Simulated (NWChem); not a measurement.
# Cl2O2S (sulfuryl chloride) at B3LYP/6-31G(d) (spherical functions)

What is the electronic atomisation energy of Cl2O2S (sulfuryl chloride) at B3LYP/6-31G* (spherical functions)? 

The calculation is run with NWChem 7.3.0.

**1. The system as given**

The species is Cl2O2S (5 atoms), typed as a singlet with charge 0. As SMILES, `O=S(=O)(Cl)Cl`. The coordinates come from a PBE0-D4/def2-TZVP relaxation.

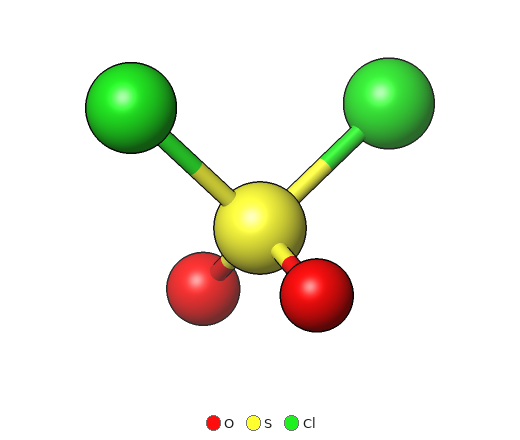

Viewed from a chosen angle; oxygen red, sulfur yellow, chlorine green.

**2. A single-point energy at B3LYP/6-31G(d) (spherical functions) (run 1)**

cl2o2s.xyz

```xyz
5
Cl2O2S B3LYP
O      0.866100     0.300300    -1.246600
S     -0.068500     0.126800    -0.197800
O     -1.381700     0.653700    -0.241000
Cl    -0.209600    -1.845200     0.179900
Cl     0.793700     0.764400     1.505600
```

cl2o2s.nw

```
start cl2o2s
title "Cl2O2S B3LYP"
memory total 2200 mb

geometry units angstrom noautosym nocenter noautoz
  load cl2o2s.xyz
end

basis spherical bse
  * library 6-31G*
end

dft
  xc b3lyp
  grid coarse
  convergence energy 1e-08
  maxiter 100
  mulliken
  print low
end

task dft energy
```

Started as:

```
$ nwchem cl2o2s.nw > cl2o2s.out
```

The log of the run:

```text
Northwest Computational Chemistry Package (NWChem) 7.3.0
             --------------------------------------------------------

           Job information
           ---------------

    nwchem branch   = 7.3.0
    use scalapack   = T
    input           = cl2o2s.nw
    prefix          = cl2o2s.
    data base       = ./cl2o2s.db
    status          = startup
    nproc           =        1

           Memory information
           ------------------

[... 5 lines left out ...]
    hardfail = no
[... 38 lines left out ...]
            Nuclear Dipole moment (a.u.)
[... 101 lines left out ...]
         Total DFT energy =    -1468.923854129154
[... 1 line left out ...]
           Coulomb energy =     1056.921988364905
[... 1 line left out ...]
 Nuclear repulsion energy =      404.866171482669
[... 17 lines left out ...]
     -------------------------------------------
      Total Density - Lowdin Population Analysis
     -------------------------------------------

    Atom       Charge   Shell Charges
 -----------   ------   -------------------------------------------------------
    1 O    8     8.47   1.99  0.92  2.75  0.75  1.99  0.07
    2 S   16    14.93   2.00  1.97  5.88  0.80  2.16  0.34  1.00  0.78
    3 O    8     8.47   1.99  0.92  2.75  0.75  1.99  0.07
    4 Cl  17    17.06   2.00  2.00  5.91  1.21  3.37  0.66  1.89  0.03
    5 Cl  17    17.06   2.00  2.00  5.91  1.21  3.37  0.66  1.89  0.03

 Task  times  cpu:       11.4s     wall:       11.4s
 Total times  cpu:       11.4s     wall:       11.4s
```

It took 12 s on 1 thread of AMD EPYC 7R13 (Zen 3), shared host; peak memory 0.11 GiB.

**3. The Cl atom (run 2)**

test.nw

```
START test
memory 2200 mb

GEOMETRY units atomic noautosym nocenter noautoz
  Cl   0.00000000   0.00000000   0.00000000
END

BASIS spherical bse
  * library 6-31G*
END

DFT
  xc b3lyp
  mult 2
  grid coarse
  convergence energy 1e-08
  maxiter 100
  mulliken
  noprint "final vectors analysis"
END

TASK dft energy
```

Run the same way, it converges to -460.13279 Eh (log not shown).

Run 3 isn't shown in full; the table further down has it.

**4. The S atom (run 4)**

calc.nw

```
start calc
memory total 2200 mb
charge 0

geometry units angstrom noautosym nocenter noautoz
  S      0.000000     0.000000     0.000000
end

basis spherical bse
  * library 6-31G*
end

dft
  xc b3lyp
  mult 3
  grid coarse
  convergence energy 1e-08
  maxiter 100
  mulliken
  print low
end

task dft energy
```

Run the same way, it converges to -398.10192 Eh (log not shown).

**5. The series**

| run | level | partner | energy (Eh) | wall time |
| --- | --- | --- | --- | --- |
| 1 | B3LYP/6-31G* (spherical functions) | base | -1468.923854 | 12 s |
| 2 | UB3LYP/6-31G* (spherical functions) | atoms | -460.132788 | 0.95 s |
| 3 | UB3LYP/6-31G* (spherical functions) | atoms | -75.059385 | 0.71 s |
| 4 | UB3LYP/6-31G* (spherical functions) | atoms | -398.101916 | 0.93 s |

**6. Outcome**

At B3LYP/6-31G* (spherical functions):

```
                     quantity          value
         S atom: total energy  -398.10192 Eh
                 S atom: ⟨S²⟩          2.002
electronic atomisation energy      11.907 eV
```

**Reading.** Taking the molecule apart into free atoms costs 11.91 eV (1149 kJ/mol), before zero-point energy and without spin-orbit coupling. All runs together took 15 s, the longest 12 s.
